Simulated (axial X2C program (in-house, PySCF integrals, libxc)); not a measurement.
Relativistic diatomic calculation for GeFe

System: GeFe, single determinant with Ω = 1.
Method: PBE0, two-component X2C with atomic mean-field Coulomb and Gaunt terms, Ge dyall-cv3z, Fe dyall-cv3z (cores contracted) (axial X2C program (in-house, PySCF integrals, libxc)).

**Input file**
```
{"zs": [32, 26], "q": 0, "bas": ["dyall-cv3z", "dyall-cv3z"], "levels": ["PBE0", "HF", "PW91"], "cc": true, "r0": 2.37, "thr": -1.0, "nmax": 90, "npts": 10, "nst": 2, "ntry": 6}
```

The line is the task of a batch: nuclear charges, charge, bases, the levels to run, a first guess of the distance and further settings. This report covers PBE0 with spin-orbit coupling. The log is that of the reference distance 2.272 Å, started from orbitals converged before.

The run was one of a batch that the task file lists, launched with:
```bash
python <driver script> task.json out
```

**Log**
```
two-component X2C + atomic mean field  PBE0
basis functions 216  fitting functions 1213  grid points 5802
iter        total energy     max residual
   1      -3370.019523928     1.08e-05
   2      -3370.019523933     1.14e-05
   3      -3370.019523934     1.19e-05
converged
one-electron -5064.75957234  Coulomb 1637.94249602  exact exchange -33.32626077  xc functional -102.59159187  nuclear repulsion 193.78320400  atomic mean-field constant -1.06779898
```

**The points of the curve**

```
R (Å)   E (hartree)  dipole (D; origin at the first atom, positive when the second is positive)  highest filled (eV)  lowest empty (eV)
2.136  −3370.016030                                                                        1.77                −5.82              −2.31
2.204  −3370.018780                                                                        1.86                −5.71              −2.26
2.272  −3370.019524                                                                        1.95                −5.59              −2.22
2.352  −3370.018530                                                                        2.04                −5.47              −2.23
2.431  −3370.016118                                                                        2.13                −5.37              −2.32
```

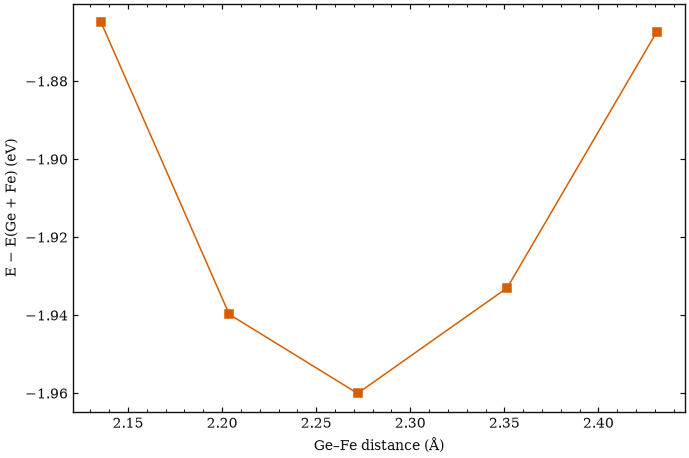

Energy at 5 bond lengths, for one set of occupations held fixed; the line joins the points. A polynomial of degree 3 through 5 points gives rₑ = 2.268 Å, ωₑ = 274.9 cm⁻¹ and Bₑ = 0.1029 cm⁻¹. The minimum lies 1.96 eV below Ge + Fe, each computed as one determinant at the same level.

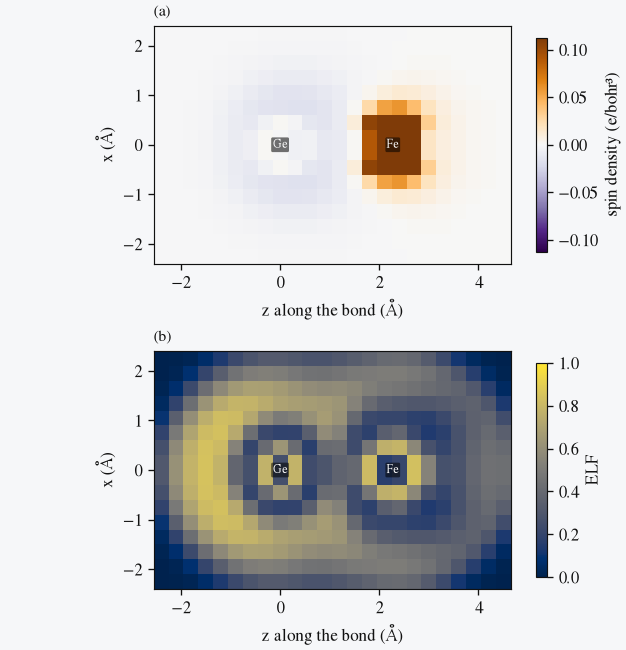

(a) spin density; (b) electron localisation function, in a plane that holds the axis, at 2.27 Å, on points 0.3 Å apart (one half computed, the other mirrored); the structure near the nuclei is finer than these points.

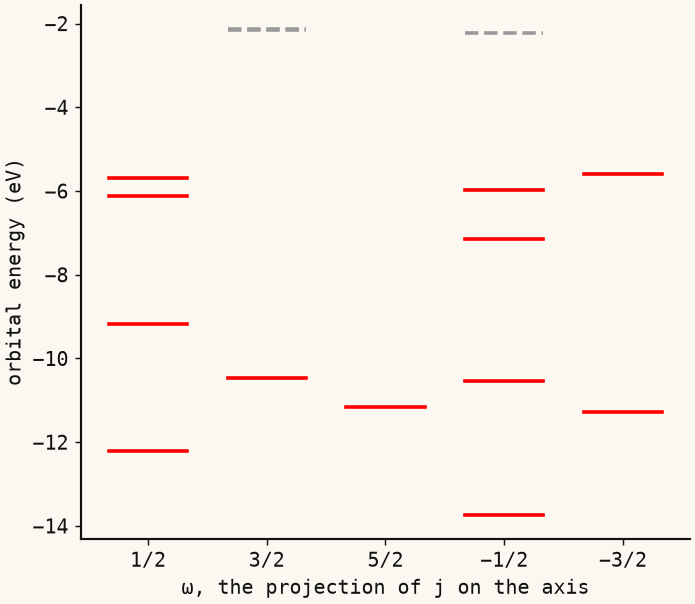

Orbital energies near the frontier at 2.27 Å, filled (solid) and empty (dashed). The highest filled spinor (−3/2; 62 % Ge p, 28 % Fe d) lies at −5.59 eV, the lowest empty one (−1/2; 61 % Ge p, 36 % Fe p) at −2.22 eV.

**Key numbers**

- outcome: converged
- bond length rₑ: 2.268 Å
- ωₑ: 274.9 cm⁻¹
- energy at the minimum: −3370.01953 hartree
- depth below the fragments: 1.96 eV
- hardware: 1 thread of Intel Xeon (Sapphire Rapids), 10 GiB of memory available, shared host
- wall time: 5.3 s

**Remarks**

To bear in mind: 5 of the 10 points asked for were kept.
